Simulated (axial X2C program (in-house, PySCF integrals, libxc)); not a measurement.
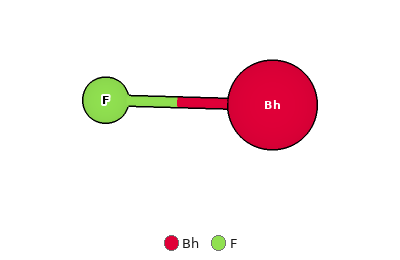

The molecule at the reference distance of 1.815 Å.

Relativistic diatomic calculation for BhF⁺

BhF⁺, single determinant with Ω = 1/2. Computed at this level: BHandHLYP, two-component X2C with atomic mean-field Coulomb and Gaunt terms, Bh dyall-cv3z, F dyall-av3z (cores contracted) (axial X2C program (in-house, PySCF integrals, libxc)).

Input:
```
{"zs": [107, 9], "q": 1, "bas": ["dyall-cv3z", "dyall-av3z"], "levels": ["PBE0", "HF", "BHandHLYP"], "cc": true, "r0": 2.05, "thr": -1.0, "nmax": 90, "npts": 10, "nst": 2, "ntry": 6}
```

The line is the task of a batch: nuclear charges, charge, bases, the levels to run, a first guess of the distance and further settings. This report covers BHandHLYP with spin-orbit coupling. The log is that of the reference distance 1.815 Å.

Launched within a batch (the task file carries these settings):
```bash
python <driver script> task.json out
```

The program's output:
```
two-component X2C + atomic mean field  BHandHLYP
basis functions 275  fitting functions 1215  grid points 5077
iter        total energy     max residual
   1     -41809.293287831     5.91e-01
   2     -41809.298422521     9.19e-03
   3     -41809.296386344     1.53e-02
   4     -41809.299904245     1.25e-03
   5     -41809.299950724     9.34e-04
   6     -41809.299991863     7.47e-04
   7     -41809.300032805     5.00e-04
   8     -41809.300078518     3.74e-04
   9     -41809.300098570     2.47e-04
  10     -41809.300106193     1.32e-04
  11     -41809.300108284     6.00e-05
  12     -41809.300108641     2.62e-05
  13     -41809.300108702     1.01e-05
  14     -41809.300108714     5.50e-06
  15     -41809.300108717     2.39e-06
  16     -41809.300108718     7.25e-07
converged
one-electron -56829.26112928  Coulomb 15456.04346677  exact exchange -326.15871477  xc functional -337.93567674  nuclear repulsion 280.77005736  atomic mean-field constant -52.75811206
```

The points of the curve:

| R (Å) | E (hartree) | dipole (D; origin at the first atom, positive when the second is positive) | highest filled (eV) | lowest empty (eV) |
| --- | --- | --- | --- | --- |
| 1.706 | −41809.289509 | −0.76 | −15.29 | −9.44 |
| 1.760 | −41809.297904 | −1.05 | −15.44 | −9.67 |
| 1.815 | −41809.300109 | −1.32 | −15.58 | −9.88 |
| 1.879 | −41809.296943 | −1.63 | −15.71 | −10.12 |
| 1.942 | −41809.289402 | −1.92 | −15.82 | −10.34 |

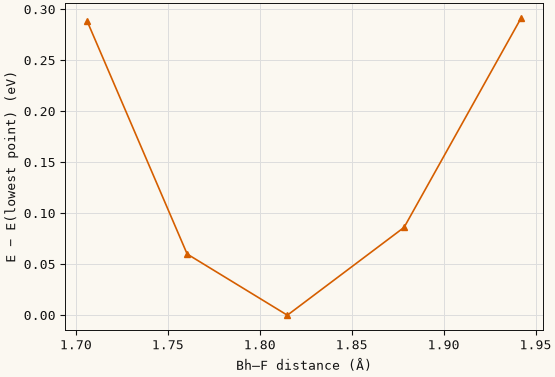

Energy at 5 bond lengths, for one set of occupations held fixed; the line joins the points. A polynomial of degree 3 through 5 points gives rₑ = 1.811 Å, ωₑ = 811.4 cm⁻¹ and Bₑ = 0.2896 cm⁻¹. The minimum lies 3.40 eV below Bh⁺ + F, each computed as one determinant at the same level.

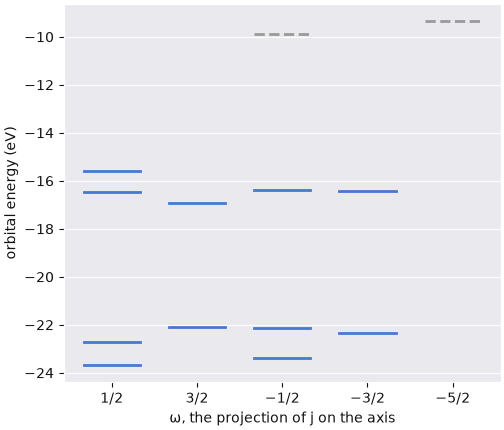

Orbital energies near the frontier at 1.81 Å, filled (solid) and empty (dashed). The highest filled spinor (1/2; 45 % Bh s, 31 % Bh d) lies at −15.58 eV, the lowest empty one (−1/2; 64 % Bh d, 17 % Bh p) at −9.88 eV.

Key numbers:

| quantity | value |
| --- | --- |
| outcome | converged |
| bond length rₑ | 1.811 Å |
| ωₑ | 811.4 cm⁻¹ |
| energy at the minimum | −41809.30012 hartree |
| depth below the fragments | 3.40 eV |
| hardware | 1 thread of AMD EPYC (Zen 5), 64 GiB of memory available, shared host |
| wall time | 7.9 s |
| peak memory | 0.96 GiB |

Remarks:

Caveats: 5 of the 10 points asked for were kept.
